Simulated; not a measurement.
# Run report: ZnHCl2, molecular dynamics (part 1 of 5)

The run: molecular dynamics of ZnHCl2, multiplicity 2. Method and program: UKS revPBE/def2-SVP.

It belongs to a series of runs on one base structure; here: dynamics from the highest image of the converged band. Figures and captions count atoms from 1; the log counts them from 0 in places.

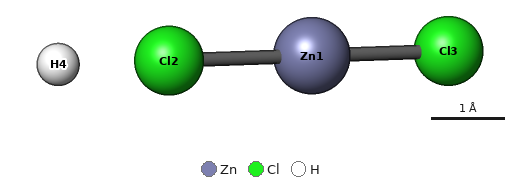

Fig. 1: The structure as given in the input (ball-and-stick view, seen at a tilt; atoms are numbered from 1 in the order of the input). Sticks mark near contacts. Bond lengths as drawn: Cl–Zn 2.14 to 2.24 Å.

**Summary**

```csv
quantity,value
outcome,finished
mean temperature over the second half,1332 K
trajectory,"200 steps, 100 fs"
ensemble,nve
temperature in the input,100.0 K
time step,0.5 fs
potential energy (last step),−73458.7818 eV
mean-field energy (last step),−73458.7818 eV
⟨S²⟩ (last step),0.752
largest force (length of the vector) (last step),1.220 eV/Å
hardware,"2 threads of Intel Xeon @ 2.50GHz (Skylake/Cascade Lake), 12 GiB of memory available, shared host"
wall time,6.8 min (CPU time 13 min)
peak memory,0.17 GiB
```

**Remarks**

So short a trajectory is not equilibrated.

**The input**
```yaml
crystal:
  periodic: [false, false, false]
  atoms:
    - { symbol: Zn, position_ang: [-3.0e-06, 1.0e-06, 0.084471] }
    - { symbol: Cl, position_ang: [-3.3e-05, 6.0e-06, 2.322104] }
    - { symbol: Cl, position_ang: [-3.1e-05, 6.0e-06, -2.057413] }
    - { symbol: H, position_ang: [6.7e-05, -1.3e-05, 4.060838] }
magnetization:
  spin_polarized: true
  initial_magnetization: 1
basis:
  gaussian: { orbitals: def2-SVP }
hamiltonian:
  xc: revpbe
md:
  timestep: 0.5
  n_steps: 200
  ensemble: nve
  temperature: 100.0
  initial_velocities: maxwell_boltzmann
  seed: 2271
```

Launch command:
```bash
dft run input.yaml --threads 2 --pin off --max-ram 3072MiB --backend cpu --events-out ev --progress --plain --runs-dir out
```

**What the program printed**
```
Engine: dft, x86_64-unknown-linux-gnu
Functional definition: revPBE
  parameter kappa = 1.245
  parameter beta = 0.06672455060314922
  exchange = pbe_x(kappa = kappa, mu = beta*pi^2/3)
  correlation = pbe_c(beta = beta)
806 factors; their error is unknown
mean field evaluation 1: about -73455.2147 eV, gradient 3.0e1 eV
mean field evaluation 2: about -73445.4429 eV, gradient 5.6e1 eV
mean field evaluation 4: about -73458.3723 eV, gradient 2.5e0 eV
mean field evaluation 8: about -73458.3795 eV, gradient 6.6e-2 eV
mean field evaluation 16: about -73458.3795 eV, gradient 1.7e-5 eV
mean field -73458.37950497 eV, -2699.5456549296 hartree, gradient 1.7e-5 eV, S^2 0.756594; 0 other end points of the search recorded, 0 dependent functions left out
the calculation of the forces begins
reference -73458.37956817 eV, -2699.5456572524 hartree; 33, 32 occupied and 39, 40 virtual orbitals, 806 factors
md step     0: t =     0.00 fs  T =   100.0 K  F+E_penalty+E_count = -73458.37950497 eV  E_kin = 0.025852 eV  conserved = -73458.35365297 eV  (30 SCF iters)
these checks for a lower state are left out or cut short: starts, cluster_reference, orbital_swaps, neighbouring_geometries, increment
806 factors; their error is unknown
mean field -73458.37947303 eV, -2699.5456537559 hartree, gradient 5.0e-5 eV, S^2 0.756607; 0 other end points of the search recorded, 0 dependent functions left out
the calculation of the forces begins
reference -73458.37953625 eV, -2699.5456560793 hartree; 33, 32 occupied and 39, 40 virtual orbitals, 806 factors
md step     1: t =     0.50 fs  T =    99.9 K  F+E_penalty+E_count = -73458.37947303 eV  E_kin = 0.025820 eV  conserved = -73458.35365298 eV  (22 SCF iters)
[... from here on the SCF iterations and repeated set-up lines of each step are left out, up to the last step ...]
md step     2: t =     1.00 fs  T =    99.7 K  F+E_penalty+E_count = -73458.37941690 eV  E_kin = 0.025764 eV  conserved = -73458.35365299 eV  (21 SCF iters)
md step     3: t =     1.50 fs  T =    99.4 K  F+E_penalty+E_count = -73458.37933704 eV  E_kin = 0.025684 eV  conserved = -73458.35365298 eV  (21 SCF iters)
md step     4: t =     2.00 fs  T =    99.0 K  F+E_penalty+E_count = -73458.37923422 eV  E_kin = 0.025581 eV  conserved = -73458.35365296 eV  (21 SCF iters)
md step     5: t =     2.50 fs  T =    98.5 K  F+E_penalty+E_count = -73458.37910951 eV  E_kin = 0.025457 eV  conserved = -73458.35365291 eV  (21 SCF iters)
md step     6: t =     3.00 fs  T =    97.9 K  F+E_penalty+E_count = -73458.37896428 eV  E_kin = 0.025311 eV  conserved = -73458.35365285 eV  (21 SCF iters)
md step     7: t =     3.50 fs  T =    97.3 K  F+E_penalty+E_count = -73458.37880020 eV  E_kin = 0.025147 eV  conserved = -73458.35365277 eV  (21 SCF iters)
md step     8: t =     4.00 fs  T =    96.6 K  F+E_penalty+E_count = -73458.37861924 eV  E_kin = 0.024967 eV  conserved = -73458.35365268 eV  (21 SCF iters)
md step     9: t =     4.50 fs  T =    95.8 K  F+E_penalty+E_count = -73458.37842371 eV  E_kin = 0.024771 eV  conserved = -73458.35365256 eV  (21 SCF iters)
md step    10: t =     5.00 fs  T =    95.0 K  F+E_penalty+E_count = -73458.37821627 eV  E_kin = 0.024564 eV  conserved = -73458.35365252 eV  (21 SCF iters)
md step    11: t =     5.50 fs  T =    94.2 K  F+E_penalty+E_count = -73458.37799968 eV  E_kin = 0.024347 eV  conserved = -73458.35365237 eV  (21 SCF iters)
md step    12: t =     6.00 fs  T =    93.3 K  F+E_penalty+E_count = -73458.37777723 eV  E_kin = 0.024125 eV  conserved = -73458.35365221 eV  (21 SCF iters)
md step    13: t =     6.50 fs  T =    92.5 K  F+E_penalty+E_count = -73458.37755246 eV  E_kin = 0.023900 eV  conserved = -73458.35365203 eV  (22 SCF iters)
md step    14: t =     7.00 fs  T =    91.6 K  F+E_penalty+E_count = -73458.37732925 eV  E_kin = 0.023677 eV  conserved = -73458.35365184 eV  (21 SCF iters)
md step    15: t =     7.50 fs  T =    90.7 K  F+E_penalty+E_count = -73458.37711169 eV  E_kin = 0.023460 eV  conserved = -73458.35365155 eV  (21 SCF iters)
md step    16: t =     8.00 fs  T =    89.9 K  F+E_penalty+E_count = -73458.37690448 eV  E_kin = 0.023253 eV  conserved = -73458.35365133 eV  (21 SCF iters)
md step    17: t =     8.50 fs  T =    89.2 K  F+E_penalty+E_count = -73458.37671241 eV  E_kin = 0.023061 eV  conserved = -73458.35365110 eV  (21 SCF iters)
md step    18: t =     9.00 fs  T =    88.5 K  F+E_penalty+E_count = -73458.37654070 eV  E_kin = 0.022890 eV  conserved = -73458.35365087 eV  (22 SCF iters)
md step    19: t =     9.50 fs  T =    88.0 K  F+E_penalty+E_count = -73458.37639495 eV  E_kin = 0.022744 eV  conserved = -73458.35365058 eV  (24 SCF iters)
md step    20: t =    10.00 fs  T =    87.5 K  F+E_penalty+E_count = -73458.37628108 eV  E_kin = 0.022631 eV  conserved = -73458.35365019 eV  (25 SCF iters)
md step    21: t =    10.50 fs  T =    87.2 K  F+E_penalty+E_count = -73458.37620540 eV  E_kin = 0.022556 eV  conserved = -73458.35364973 eV  (25 SCF iters)
md step    22: t =    11.00 fs  T =    87.1 K  F+E_penalty+E_count = -73458.37617477 eV  E_kin = 0.022525 eV  conserved = -73458.35364929 eV  (25 SCF iters)
md step    23: t =    11.50 fs  T =    87.2 K  F+E_penalty+E_count = -73458.37619629 eV  E_kin = 0.022547 eV  conserved = -73458.35364882 eV  (25 SCF iters)
md step    24: t =    12.00 fs  T =    87.5 K  F+E_penalty+E_count = -73458.37627752 eV  E_kin = 0.022629 eV  conserved = -73458.35364833 eV  (25 SCF iters)
md step    25: t =    12.50 fs  T =    88.1 K  F+E_penalty+E_count = -73458.37642646 eV  E_kin = 0.022779 eV  conserved = -73458.35364781 eV  (25 SCF iters)
md step    26: t =    13.00 fs  T =    89.0 K  F+E_penalty+E_count = -73458.37665152 eV  E_kin = 0.023004 eV  conserved = -73458.35364727 eV  (30 SCF iters)
md step    27: t =    13.50 fs  T =    90.2 K  F+E_penalty+E_count = -73458.37696148 eV  E_kin = 0.023315 eV  conserved = -73458.35364671 eV  (25 SCF iters)
md step    28: t =    14.00 fs  T =    91.8 K  F+E_penalty+E_count = -73458.37736552 eV  E_kin = 0.023719 eV  conserved = -73458.35364614 eV  (25 SCF iters)
md step    29: t =    14.50 fs  T =    93.7 K  F+E_penalty+E_count = -73458.37787310 eV  E_kin = 0.024228 eV  conserved = -73458.35364556 eV  (26 SCF iters)
md step    30: t =    15.00 fs  T =    96.1 K  F+E_penalty+E_count = -73458.37849387 eV  E_kin = 0.024849 eV  conserved = -73458.35364499 eV  (26 SCF iters)
md step    31: t =    15.50 fs  T =    99.0 K  F+E_penalty+E_count = -73458.37923758 eV  E_kin = 0.025593 eV  conserved = -73458.35364444 eV  (26 SCF iters)
md step    32: t =    16.00 fs  T =   102.4 K  F+E_penalty+E_count = -73458.38011409 eV  E_kin = 0.026470 eV  conserved = -73458.35364417 eV  (26 SCF iters)
md step    33: t =    16.50 fs  T =   106.3 K  F+E_penalty+E_count = -73458.38113209 eV  E_kin = 0.027488 eV  conserved = -73458.35364373 eV  (26 SCF iters)
md step    34: t =    17.00 fs  T =   110.8 K  F+E_penalty+E_count = -73458.38230022 eV  E_kin = 0.028657 eV  conserved = -73458.35364339 eV  (26 SCF iters)
md step    35: t =    17.50 fs  T =   116.0 K  F+E_penalty+E_count = -73458.38362558 eV  E_kin = 0.029982 eV  conserved = -73458.35364320 eV  (26 SCF iters)
md step    36: t =    18.00 fs  T =   121.7 K  F+E_penalty+E_count = -73458.38511337 eV  E_kin = 0.031470 eV  conserved = -73458.35364323 eV  (26 SCF iters)
md step    37: t =    18.50 fs  T =   128.1 K  F+E_penalty+E_count = -73458.38676602 eV  E_kin = 0.033122 eV  conserved = -73458.35364354 eV  (28 SCF iters)
md step    38: t =    19.00 fs  T =   135.1 K  F+E_penalty+E_count = -73458.38858221 eV  E_kin = 0.034938 eV  conserved = -73458.35364423 eV  (28 SCF iters)
md step    39: t =    19.50 fs  T =   142.8 K  F+E_penalty+E_count = -73458.39055579 eV  E_kin = 0.036910 eV  conserved = -73458.35364555 eV  (28 SCF iters)
md step    40: t =    20.00 fs  T =   151.0 K  F+E_penalty+E_count = -73458.39267382 eV  E_kin = 0.039027 eV  conserved = -73458.35364732 eV  (28 SCF iters)
md step    41: t =    20.50 fs  T =   159.6 K  F+E_penalty+E_count = -73458.39491589 eV  E_kin = 0.041266 eV  conserved = -73458.35364987 eV  (28 SCF iters)
md step    42: t =    21.00 fs  T =   168.6 K  F+E_penalty+E_count = -73458.39725165 eV  E_kin = 0.043598 eV  conserved = -73458.35365315 eV  (28 SCF iters)
md step    43: t =    21.50 fs  T =   177.9 K  F+E_penalty+E_count = -73458.39963996 eV  E_kin = 0.045983 eV  conserved = -73458.35365743 eV  (28 SCF iters)
md step    44: t =    22.00 fs  T =   187.1 K  F+E_penalty+E_count = -73458.40202716 eV  E_kin = 0.048364 eV  conserved = -73458.35366270 eV  (28 SCF iters)
md step    45: t =    22.50 fs  T =   196.0 K  F+E_penalty+E_count = -73458.40434683 eV  E_kin = 0.050678 eV  conserved = -73458.35366895 eV  (28 SCF iters)
md step    46: t =    23.00 fs  T =   204.4 K  F+E_penalty+E_count = -73458.40652042 eV  E_kin = 0.052844 eV  conserved = -73458.35367603 eV  (28 SCF iters)
md step    47: t =    23.50 fs  T =   211.9 K  F+E_penalty+E_count = -73458.40845986 eV  E_kin = 0.054776 eV  conserved = -73458.35368381 eV  (28 SCF iters)
md step    48: t =    24.00 fs  T =   218.1 K  F+E_penalty+E_count = -73458.41007177 eV  E_kin = 0.056380 eV  conserved = -73458.35369144 eV  (28 SCF iters)
md step    49: t =    24.50 fs  T =   222.7 K  F+E_penalty+E_count = -73458.41126639 eV  E_kin = 0.057568 eV  conserved = -73458.35369837 eV  (28 SCF iters)
md step    50: t =    25.00 fs  T =   225.4 K  F+E_penalty+E_count = -73458.41196831 eV  E_kin = 0.058265 eV  conserved = -73458.35370363 eV  (28 SCF iters)
md step    51: t =    25.50 fs  T =   226.0 K  F+E_penalty+E_count = -73458.41213095 eV  E_kin = 0.058425 eV  conserved = -73458.35370606 eV  (28 SCF iters)
md step    52: t =    26.00 fs  T =   224.5 K  F+E_penalty+E_count = -73458.41175322 eV  E_kin = 0.058049 eV  conserved = -73458.35370455 eV  (28 SCF iters)
md step    53: t =    26.50 fs  T =   221.2 K  F+E_penalty+E_count = -73458.41089568 eV  E_kin = 0.057197 eV  conserved = -73458.35369841 eV  (28 SCF iters)
md step    54: t =    27.00 fs  T =   216.6 K  F+E_penalty+E_count = -73458.40969159 eV  E_kin = 0.056005 eV  conserved = -73458.35368678 eV  (26 SCF iters)
md step    55: t =    27.50 fs  T =   211.5 K  F+E_penalty+E_count = -73458.40835262 eV  E_kin = 0.054682 eV  conserved = -73458.35367097 eV  (28 SCF iters)
md step    56: t =    28.00 fs  T =   207.0 K  F+E_penalty+E_count = -73458.40715645 eV  E_kin = 0.053505 eV  conserved = -73458.35365163 eV  (28 SCF iters)
md step    57: t =    28.50 fs  T =   204.2 K  F+E_penalty+E_count = -73458.40642504 eV  E_kin = 0.052793 eV  conserved = -73458.35363161 eV  (28 SCF iters)
md step    58: t =    29.00 fs  T =   204.5 K  F+E_penalty+E_count = -73458.40648368 eV  E_kin = 0.052870 eV  conserved = -73458.35361410 eV  (25 SCF iters)
md step    59: t =    29.50 fs  T =   208.9 K  F+E_penalty+E_count = -73458.40761260 eV  E_kin = 0.054010 eV  conserved = -73458.35360234 eV  (25 SCF iters)
md step    60: t =    30.00 fs  T =   218.2 K  F+E_penalty+E_count = -73458.40999819 eV  E_kin = 0.056399 eV  conserved = -73458.35359880 eV  (25 SCF iters)
md step    61: t =    30.50 fs  T =   232.4 K  F+E_penalty+E_count = -73458.41369578 eV  E_kin = 0.060091 eV  conserved = -73458.35360462 eV  (22 SCF iters)
md step    62: t =    31.00 fs  T =   251.4 K  F+E_penalty+E_count = -73458.41861371 eV  E_kin = 0.064994 eV  conserved = -73458.35361923 eV  (22 SCF iters)
md step    63: t =    31.50 fs  T =   274.2 K  F+E_penalty+E_count = -73458.42452305 eV  E_kin = 0.070883 eV  conserved = -73458.35364020 eV  (25 SCF iters)
md step    64: t =    32.00 fs  T =   299.5 K  F+E_penalty+E_count = -73458.43109207 eV  E_kin = 0.077428 eV  conserved = -73458.35366434 eV  (25 SCF iters)
md step    65: t =    32.50 fs  T =   325.9 K  F+E_penalty+E_count = -73458.43793500 eV  E_kin = 0.084247 eV  conserved = -73458.35368789 eV  (28 SCF iters)
md step    66: t =    33.00 fs  T =   351.8 K  F+E_penalty+E_count = -73458.44466727 eV  E_kin = 0.090959 eV  conserved = -73458.35370870 eV  (28 SCF iters)
md step    67: t =    33.50 fs  T =   376.1 K  F+E_penalty+E_count = -73458.45094948 eV  E_kin = 0.097225 eV  conserved = -73458.35372413 eV  (28 SCF iters)
md step    68: t =    34.00 fs  T =   397.6 K  F+E_penalty+E_count = -73458.45652218 eV  E_kin = 0.102789 eV  conserved = -73458.35373336 eV  (27 SCF iters)
md step    69: t =    34.50 fs  T =   415.8 K  F+E_penalty+E_count = -73458.46122072 eV  E_kin = 0.107484 eV  conserved = -73458.35373648 eV  (27 SCF iters)
md step    70: t =    35.00 fs  T =   430.3 K  F+E_penalty+E_count = -73458.46497570 eV  E_kin = 0.111242 eV  conserved = -73458.35373408 eV  (27 SCF iters)
md step    71: t =    35.50 fs  T =   441.3 K  F+E_penalty+E_count = -73458.46780291 eV  E_kin = 0.114075 eV  conserved = -73458.35372771 eV  (28 SCF iters)
md step    72: t =    36.00 fs  T =   449.0 K  F+E_penalty+E_count = -73458.46978523 eV  E_kin = 0.116067 eV  conserved = -73458.35371844 eV  (28 SCF iters)
md step    73: t =    36.50 fs  T =   453.9 K  F+E_penalty+E_count = -73458.47105432 eV  E_kin = 0.117347 eV  conserved = -73458.35370739 eV  (28 SCF iters)
md step    74: t =    37.00 fs  T =   456.7 K  F+E_penalty+E_count = -73458.47177279 eV  E_kin = 0.118077 eV  conserved = -73458.35369558 eV  (27 SCF iters)
md step    75: t =    37.50 fs  T =   458.1 K  F+E_penalty+E_count = -73458.47211911 eV  E_kin = 0.118435 eV  conserved = -73458.35368365 eV  (27 SCF iters)
md step    76: t =    38.00 fs  T =   458.8 K  F+E_penalty+E_count = -73458.47227655 eV  E_kin = 0.118604 eV  conserved = -73458.35367213 eV  (25 SCF iters)
md step    77: t =    38.50 fs  T =   459.4 K  F+E_penalty+E_count = -73458.47242526 eV  E_kin = 0.118764 eV  conserved = -73458.35366134 eV  (25 SCF iters)
md step    78: t =    39.00 fs  T =   460.6 K  F+E_penalty+E_count = -73458.47273702 eV  E_kin = 0.119086 eV  conserved = -73458.35365122 eV  (26 SCF iters)
md step    79: t =    39.50 fs  T =   463.1 K  F+E_penalty+E_count = -73458.47337282 eV  E_kin = 0.119731 eV  conserved = -73458.35364203 eV  (21 SCF iters)
md step    80: t =    40.00 fs  T =   467.5 K  F+E_penalty+E_count = -73458.47448050 eV  E_kin = 0.120847 eV  conserved = -73458.35363383 eV  (22 SCF iters)
md step    81: t =    40.50 fs  T =   474.1 K  F+E_penalty+E_count = -73458.47619309 eV  E_kin = 0.122566 eV  conserved = -73458.35362671 eV  (21 SCF iters)
md step    82: t =    41.00 fs  T =   483.5 K  F+E_penalty+E_count = -73458.47862678 eV  E_kin = 0.125006 eV  conserved = -73458.35362081 eV  (25 SCF iters)
md step    83: t =    41.50 fs  T =   496.1 K  F+E_penalty+E_count = -73458.48187758 eV  E_kin = 0.128261 eV  conserved = -73458.35361639 eV  (25 SCF iters)
md step    84: t =    42.00 fs  T =   512.2 K  F+E_penalty+E_count = -73458.48601619 eV  E_kin = 0.132402 eV  conserved = -73458.35361410 eV  (26 SCF iters)
md step    85: t =    42.50 fs  T =   531.7 K  F+E_penalty+E_count = -73458.49108045 eV  E_kin = 0.137466 eV  conserved = -73458.35361458 eV  (25 SCF iters)
md step    86: t =    43.00 fs  T =   554.9 K  F+E_penalty+E_count = -73458.49706540 eV  E_kin = 0.143447 eV  conserved = -73458.35361875 eV  (27 SCF iters)
md step    87: t =    43.50 fs  T =   581.3 K  F+E_penalty+E_count = -73458.50391060 eV  E_kin = 0.150283 eV  conserved = -73458.35362765 eV  (28 SCF iters)
md step    88: t =    44.00 fs  T =   610.6 K  F+E_penalty+E_count = -73458.51148559 eV  E_kin = 0.157843 eV  conserved = -73458.35364237 eV  (29 SCF iters)
md step    89: t =    44.50 fs  T =   641.8 K  F+E_penalty+E_count = -73458.51957510 eV  E_kin = 0.165911 eV  conserved = -73458.35366390 eV  (28 SCF iters)
md step    90: t =    45.00 fs  T =   673.7 K  F+E_penalty+E_count = -73458.52786706 eV  E_kin = 0.174174 eV  conserved = -73458.35369265 eV  (27 SCF iters)
md step    91: t =    45.50 fs  T =   704.9 K  F+E_penalty+E_count = -73458.53594937 eV  E_kin = 0.182221 eV  conserved = -73458.35372829 eV  (27 SCF iters)
md step    92: t =    46.00 fs  T =   733.2 K  F+E_penalty+E_count = -73458.54332132 eV  E_kin = 0.189553 eV  conserved = -73458.35376835 eV  (27 SCF iters)
md step    93: t =    46.50 fs  T =   756.7 K  F+E_penalty+E_count = -73458.54943151 eV  E_kin = 0.195623 eV  conserved = -73458.35380872 eV  (28 SCF iters)
md step    94: t =    47.00 fs  T =   773.3 K  F+E_penalty+E_count = -73458.55374713 eV  E_kin = 0.199905 eV  conserved = -73458.35384241 eV  (27 SCF iters)
md step    95: t =    47.50 fs  T =   781.4 K  F+E_penalty+E_count = -73458.55586045 eV  E_kin = 0.202000 eV  conserved = -73458.35386036 eV  (27 SCF iters)
md step    96: t =    48.00 fs  T =   780.5 K  F+E_penalty+E_count = -73458.55562256 eV  E_kin = 0.201769 eV  conserved = -73458.35385361 eV  (28 SCF iters)
md step    97: t =    48.50 fs  T =   771.5 K  F+E_penalty+E_count = -73458.55327471 eV  E_kin = 0.199459 eV  conserved = -73458.35381587 eV  (28 SCF iters)
md step    98: t =    49.00 fs  T =   757.3 K  F+E_penalty+E_count = -73458.54953021 eV  E_kin = 0.195782 eV  conserved = -73458.35374801 eV  (27 SCF iters)
md step    99: t =    49.50 fs  T =   742.2 K  F+E_penalty+E_count = -73458.54554613 eV  E_kin = 0.191885 eV  conserved = -73458.35366120 eV  (27 SCF iters)
md step   100: t =    50.00 fs  T =   731.7 K  F+E_penalty+E_count = -73458.54274247 eV  E_kin = 0.189167 eV  conserved = -73458.35357585 eV  (27 SCF iters)
md step   101: t =    50.50 fs  T =   730.9 K  F+E_penalty+E_count = -73458.54248217 eV  E_kin = 0.188965 eV  conserved = -73458.35351698 eV  (27 SCF iters)
md step   102: t =    51.00 fs  T =   743.4 K  F+E_penalty+E_count = -73458.54569354 eV  E_kin = 0.192189 eV  conserved = -73458.35350424 eV  (24 SCF iters)
md step   103: t =    51.50 fs  T =   769.9 K  F+E_penalty+E_count = -73458.55257524 eV  E_kin = 0.199031 eV  conserved = -73458.35354376 eV  (24 SCF iters)
md step   104: t =    52.00 fs  T =   808.0 K  F+E_penalty+E_count = -73458.56250744 eV  E_kin = 0.208883 eV  conserved = -73458.35362493 eV  (24 SCF iters)
md step   105: t =    52.50 fs  T =   852.9 K  F+E_penalty+E_count = -73458.57421393 eV  E_kin = 0.220489 eV  conserved = -73458.35372506 eV  (27 SCF iters)
md step   106: t =    53.00 fs  T =   898.5 K  F+E_penalty+E_count = -73458.58610766 eV  E_kin = 0.232290 eV  conserved = -73458.35381810 eV  (27 SCF iters)
md step   107: t =    53.50 fs  T =   939.2 K  F+E_penalty+E_count = -73458.59668596 eV  E_kin = 0.242801 eV  conserved = -73458.35388473 eV  (27 SCF iters)
md step   108: t =    54.00 fs  T =   970.6 K  F+E_penalty+E_count = -73458.60483831 eV  E_kin = 0.250923 eV  conserved = -73458.35391560 eV  (27 SCF iters)
md step   109: t =    54.50 fs  T =   990.6 K  F+E_penalty+E_count = -73458.61000034 eV  E_kin = 0.256089 eV  conserved = -73458.35391170 eV  (28 SCF iters)
md step   110: t =    55.00 fs  T =   999.0 K  F+E_penalty+E_count = -73458.61215233 eV  E_kin = 0.258272 eV  conserved = -73458.35388044 eV  (28 SCF iters)
md step   111: t =    55.50 fs  T =   997.5 K  F+E_penalty+E_count = -73458.61171354 eV  E_kin = 0.257882 eV  conserved = -73458.35383199 eV  (28 SCF iters)
md step   112: t =    56.00 fs  T =   988.8 K  F+E_penalty+E_count = -73458.60939142 eV  E_kin = 0.255616 eV  conserved = -73458.35377591 eV  (28 SCF iters)
md step   113: t =    56.50 fs  T =   976.0 K  F+E_penalty+E_count = -73458.60603411 eV  E_kin = 0.252315 eV  conserved = -73458.35371961 eV  (28 SCF iters)
md step   114: t =    57.00 fs  T =   962.6 K  F+E_penalty+E_count = -73458.60251116 eV  E_kin = 0.248843 eV  conserved = -73458.35366807 eV  (29 SCF iters)
md step   115: t =    57.50 fs  T =   951.6 K  F+E_penalty+E_count = -73458.59962952 eV  E_kin = 0.246005 eV  conserved = -73458.35362454 eV  (28 SCF iters)
```
